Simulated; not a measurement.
Consider FeI2 monolayer.

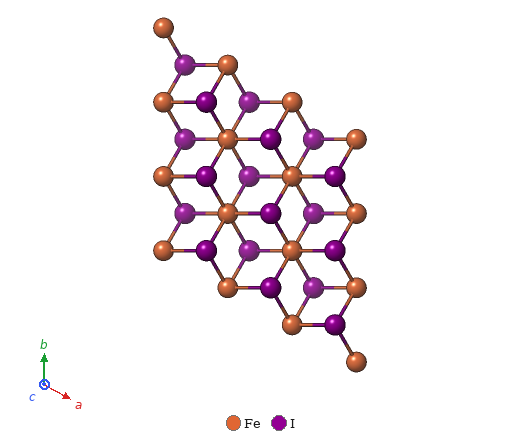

The structure (iron orange, iodine purple). 3×3×1 cells are drawn. Some periodic images of atoms are drawn too.

The cell holds 3 atoms: 1 Fe and 2 I. Its edges and angles: a = 4.040 Å, b = 4.040 Å, c = 18.375 Å, α = 90.0°, β = 90.0°, γ = 120.0°. It derives from FeI2. one layer cut from the bulk crystal, unrelaxed, 15 A of vacuum. Vacuum lies along c.

```xyz
3
Lattice="4.0400 0.0000 0.0000 -2.0200 3.4987 0.0000 0.0000 0.0000 18.3750" Properties=species:S:1:pos:R:3
Fe    0.0000    0.0000    9.1875
I     2.0200    1.1662   10.8750
I     0.0000    2.3325    7.5000
```

Level of theory: PBE with U = 4.5 eV on Fe d; plane-wave spin-polarised DFT, collinear, PAW, self-consistent single point; PAW set soft_1. Run with cutoff 420 eV, 6×6×1 k-mesh, Fermi-Dirac occupations, smearing width 0.1 eV, search for lower states off, initial order ferro +, supercell matrix ([1, 0, 0], [0, 1, 0], [0, 0, 1]), start orbitals matrices of the lowest run, PAW set soft 1, starting moments 4 0 0 μB. The run is spin-polarised. Functional: PBE with U = 4.5 eV on Fe d. The program's own search for lower states was off in the run that this rests on.

Predict the site moment.

The site moments add up to 3.81 μB, near the cell's 4.00 μB; the rest lies between the atoms. Symmetry leaves 2 kinds of site among the 3 atoms, and equivalent atoms carry values of equal size. Of the site moment by atom, the largest in size is 3.66 μB, on Fe1.

Site moment by atom:

```
atom  site moment (μB)
 Fe1              3.66
  I2              0.08
  I3              0.08
```

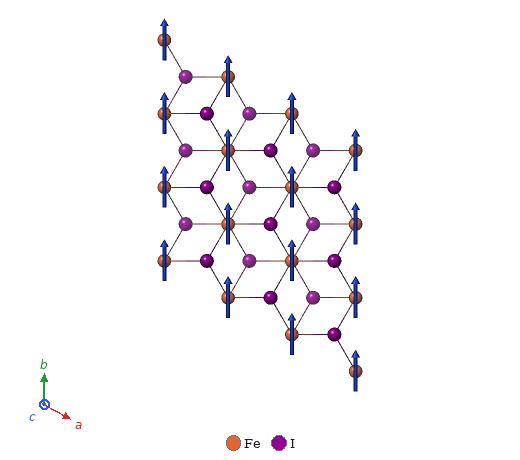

Site moment as arrows, the longest 3.66 μB. Up and down stand for the sign. Arrows give size and sign along the axis of quantisation, drawn up and down the page. 3×3×1 cells are drawn.

The run (SCF, PBE+U, spin-polarised, FeI2, 3 atoms, k-mesh 6×6×1, cutoff 420 eV) took 6.7 s on 4 threads of Arm Neoverse V2, shared host.

[Logs and program files are shortened in this print: banners, set-up blocks, solver, clock and traceback lines can be left out without a mark of their own.]

[Logs are printed without paths, hosts, clocks, repeated set-up lines and the standing remarks that a program may print on its own settings, such as how far it seeks lower states.]

[Hosts, paths, dates, database ids (printed as entryN), source tags and the programs' standing remarks are cut or masked in the printed files.]

[Where a cell is said to come from a database of computed structures, the database is the Materials Project.]
